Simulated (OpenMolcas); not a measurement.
# One shape, several levels: HF (SMILES F)

Wanted: a comparison of 6 runs (BHLYP/cc-pVTZ, M06-2X/cc-pVTZ, PBE/cc-pVTZ, revPBE/cc-pVTZ, MP2/cc-pVTZ, CCSD(T)/cc-pVTZ) of HF. 

Program for the calculation: OpenMolcas 26.06.

**1. The system as given**

The species is HF (2 atoms), meant as a singlet with charge 0. SMILES: `F`. The F1–H2 distance was set to 1.058 Å, away from the relaxed value.

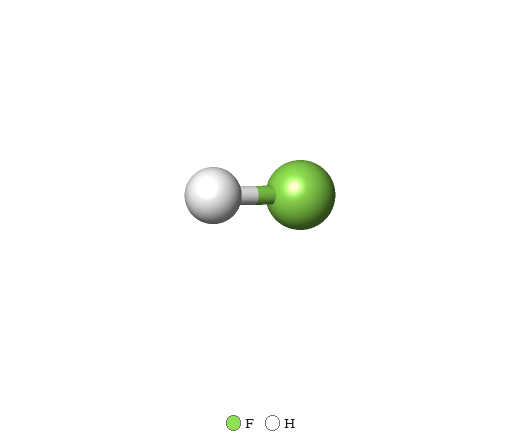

The structure, seen from a chosen angle (fluorine green, hydrogen white).

**2. The energy at BHLYP/cc-pVTZ (run 1)**

The input, test.input:

```
&gateway
  baslib = $CurrDir
  coord
  2
  angstrom
  F       -0.507038       0.187994      -0.255339
  H        0.390000      -0.144600       0.196400
  basis = cc-pVTZ
  group = NoSym

&seward
  gridinput
  Grid=UltraFine
  End of Grid

&scf
  ksdft = HYB_GGA_XC_BHANDHLYP
  thresholds = 1e-10 1e-07 1e-07 1e-05
  prorbitals = 0
```

The basis set cc-pVTZ is read from a file made from the Basis Set Exchange's data (not shown).

On the command line:

```bash
export MOLCAS_MEM=1860
pymolcas test.input > test.log
```

What it wrote:

```text
--- Start Module: gateway ---
[...]
--- Stop Module: gateway /rc=_RC_ALL_IS_WELL_ ---
--- Start Module: seward ---
[...]
      Basis functions           44
--- Stop Module: seward /rc=_RC_ALL_IS_WELL_ ---
[...]
--- Start Module: scf ---
[...]
       Convergence after  10 Iterations
[...]
::    Total KS-DFT energy                            -100.4249114206
[...]
      Total spin, S                                     0.0000000000
[...]
      Total electronic charge=   10.000000
      Total            charge=   -0.000000
[...]
      Dipole Moment (debye):
      Origin of the operator (angstrom)=   -0.4618    0.1712   -0.2326
                   X=  1.7977E+00               Y= -6.6654E-01               Z=  9.0532E-01           Total=  2.1203E+00
      Quadrupole Moment (debye*angstrom):
[...]
--- Stop Module: scf /rc=_RC_ALL_IS_WELL_ ---
[...]
```

It took 5.4 s on 1 thread of Intel Xeon Platinum 8259CL at 2.50GHz (Skylake/Cascade Lake), shared host; peak memory 0.38 GiB.

**3. The energy at M06-2X/cc-pVTZ (run 2)**

The input, coord.xyz:

```xyz
2

F     -0.507038     0.187994    -0.255339
H      0.390000    -0.144600     0.196400
```

The input, job.inp:

```
* FH Kohn-Sham DFT
&GATEWAY
BasLib=$CurrDir
Coord=coord.xyz
Basis=cc-pVTZ
Group=NoSym
&SEWARD
GridInput
Grid=UltraFine
End of Grid
&SCF
KSDFT=M062X
Thresholds=1e-10 1e-07 1e-07 1e-05
PrOrbitals=1 1
```

The basis set cc-pVTZ is read from a file made from the Basis Set Exchange's data (not shown).

On the command line:

```bash
export MOLCAS_MEM=1860
pymolcas job.inp > job.log
```

What it wrote:

```text
--- Start Module: gateway ---
[...]
--- Stop Module: gateway /rc=_RC_ALL_IS_WELL_ ---
--- Start Module: seward ---
[...]
      Basis functions           44
--- Stop Module: seward /rc=_RC_ALL_IS_WELL_ ---
[...]
--- Start Module: scf ---
[...]
       Convergence after  10 Iterations
[...]
::    Total KS-DFT energy                            -100.4323097209
[...]
      Total spin, S                                     0.0000000000
[...]
      Total electronic charge=   10.000000
      Total            charge=   -0.000000
[...]
      Dipole Moment (debye):
      Origin of the operator (angstrom)=   -0.4618    0.1712   -0.2326
                   X=  1.7893E+00               Y= -6.6341E-01               Z=  9.0107E-01           Total=  2.1104E+00
      Quadrupole Moment (debye*angstrom):
[...]
--- Stop Module: scf /rc=_RC_ALL_IS_WELL_ ---
[...]
```

It took 7.2 s on 1 thread of Intel Xeon Platinum 8259CL at 2.50GHz (Skylake/Cascade Lake), shared host; peak memory 0.38 GiB.

Run 3 isn't shown in full; the table further down has it.

**4. The energy at revPBE/cc-pVTZ (run 4)**

The input, mol.inp:

```
* FH Kohn-Sham DFT
>>> EXPORT MOLCAS_PRINT=2

&GATEWAY
  BasLib=$CurrDir
  BasisSet
  F.cc-pVTZ....
  F1 -0.507038 0.187994 -0.255339 angstrom
  End of Basis
  BasisSet
  H.cc-pVTZ....
  H2 0.390000 -0.144600 0.196400 angstrom
  End of Basis

&SEWARD
  GridInput
  Grid=UltraFine
  End of Grid

&SCF
  KSDFT=revPBE
  Thresholds=1e-10 1e-07 1e-07 1e-05
  PrOrbitals=1
```

The basis set cc-pVTZ is read from a file made from the Basis Set Exchange's data (not shown).

On the command line:

```bash
export MOLCAS_MEM=1860
pymolcas mol.inp > mol.log
```

What it wrote:

```text
--- Start Module: gateway ---
[...]
--- Stop Module: gateway /rc=_RC_ALL_IS_WELL_ ---
--- Start Module: seward ---
[...]
      Basis functions           44
--- Stop Module: seward /rc=_RC_ALL_IS_WELL_ ---
[...]
--- Start Module: scf ---
[...]
       Convergence after  12 Iterations
[...]
::    Total KS-DFT energy                            -100.4351766749
[...]
      Total spin, S                                     0.0000000000
[...]
      Total electronic charge=   10.000000
      Total            charge=   -0.000000
[...]
      Dipole Moment (debye):
      Origin of the operator (angstrom)=   -0.4618    0.1712   -0.2326
                   X=  1.6392E+00               Y= -6.0776E-01               Z=  8.2548E-01           Total=  1.9333E+00
      Quadrupole Moment (debye*angstrom):
[...]
--- Stop Module: scf /rc=_RC_ALL_IS_WELL_ ---
[...]
```

It took 6.3 s on 1 thread of Intel Xeon Platinum 8259CL at 2.50GHz (Skylake/Cascade Lake), shared host; peak memory 0.38 GiB.

Run 5 isn't shown in full; the table further down has it.

**5. A single-point energy at CCSD(T)/cc-pVTZ (run 6)**

The input, test.input:

```
* FH CCSD(T)
>>> EXPORT MOLCAS_PRINT=2
&gateway
baslib
$CurrDir
coord
2
angstrom
F       -0.507038       0.187994      -0.255339
H        0.390000      -0.144600       0.196400
basis
cc-pVTZ
group
NoSym
&seward
&scf
thresholds
1e-10 1e-07 1e-07 1e-05
prorbitals
1
&rasscf
fileorb
$Project.ScfOrb
spin
1
nactel
0 0 0
inactive
5
ras2
0
outorbitals
Canonical
orblisting
NoCore
&motra
jobiph
frozen
1
&ccsdt
cct
triples
2
iterations
80
accuracy
1e-08
extrapolation
5 4
```

The basis set cc-pVTZ is read from a file made from the Basis Set Exchange's data (not shown).

On the command line:

```bash
export MOLCAS_MEM=1860
pymolcas test.input > test.log
```

What it wrote:

```text
--- Start Module: gateway ---
[...]
--- Stop Module: gateway /rc=_RC_ALL_IS_WELL_ ---
[...]
      Basis functions           44
[...]
       Convergence after  10 Iterations
[...]
::    Total SCF energy                               -100.0352067594
[...]
      Total spin, S                                     0.0000000000
[...]
      Number of active orbitals                  0
[...]
      Spin quantum number                      0.0
[...]
      Active orbitals                            0
[...]
      Number of CSFs                             1
[...]
      Number of root(s) required                 1
[...]
      Convergence after  4 iterations
[...]
      Natural orbitals and occupation numbers for root  1
      ************************************************************************************************************************
      *                                                    Final results                                                     *
      ************************************************************************************************************************
[...]
::    RASSCF root number  1 Total energy:   -100.03520676
[...]
      Total electronic charge=   10.000000
      Total            charge=   -0.000000
[...]
      Dipole Moment (debye):
      Origin of the operator (angstrom)=   -0.4618    0.1712   -0.2326
                   X=  1.8798E+00               Y= -6.9699E-01               Z=  9.4667E-01           Total=  2.2172E+00
      Quadrupole Moment (debye*angstrom):
[...]
--- Start Module: motra ---
[...]
--- Stop Module: motra /rc=_RC_ALL_IS_WELL_ ---
--- Start Module: ccsdt ---
[...]
      Convergence after                    13  Iterations
      Total energy (diff) :    -100.31509810      -0.00000001
[...]
 METHOD                       : CCSD+T(CCSD)+<T3(1)WT1> = CCSD(T)
[...]
       CCSD     =      -100.3150981028674
[...]
```

It took 4.8 s on 1 thread of Intel Xeon Platinum 8259CL at 2.50GHz (Skylake/Cascade Lake), shared host; peak memory 0.38 GiB.

**6. The series**

```
run            level  integration grid  frozen core orbitals  energy (Eh)  dipole moment (D) of the reference  HOMO energy (eV)  LUMO energy (eV)  wall time
  1    BHLYP/cc-pVTZ         UltraFine                     –  -100.424911                                2.12            -13.39              0.76      5.4 s
  2   M06-2X/cc-pVTZ         UltraFine                     –  -100.432310                                2.11            -13.49              0.76      7.2 s
  3      PBE/cc-pVTZ         UltraFine                     –  -100.371294                                1.96             -8.81             -1.00      5.4 s
  4   revPBE/cc-pVTZ         UltraFine                     –  -100.435177                                1.93             -8.75             -0.99      6.3 s
  5      MP2/cc-pVTZ                 –                     1  -100.313662                                2.22            -17.14              3.16      2.7 s
  6  CCSD(T)/cc-pVTZ                 –                     1  -100.322163                                2.22            -17.14              3.16      4.8 s
```

**7. Summary of results**

```
                                         quantity          value
                              run 6: total energy  -100.32216 Eh
        run 6: dipole moment (mean-field density)         2.22 D
       run 6: HOMO energy (Hartree–Fock orbitals)      -17.14 eV
       run 6: LUMO energy (Hartree–Fock orbitals)        3.16 eV
     run 6: HOMO–LUMO gap (Hartree–Fock orbitals)       20.30 eV
run 6: correlation energy (1 core orbital frozen)     -287.0 mEh
                            run 6: (T) correction      -7.07 mEh
```

Over runs 1, 2, 3, 4 the dipole moment (its size) runs from 1.93 D (revPBE/cc-pVTZ) to 2.12 D (BHLYP/cc-pVTZ). Over runs 1, 2, 3, 4 the HOMO–LUMO gap runs from 7.76 eV (revPBE/cc-pVTZ) to 14.25 eV (M06-2X/cc-pVTZ). Totals of different functionals can't be ranked against each other. All runs together took 32 s, the longest 7.2 s.
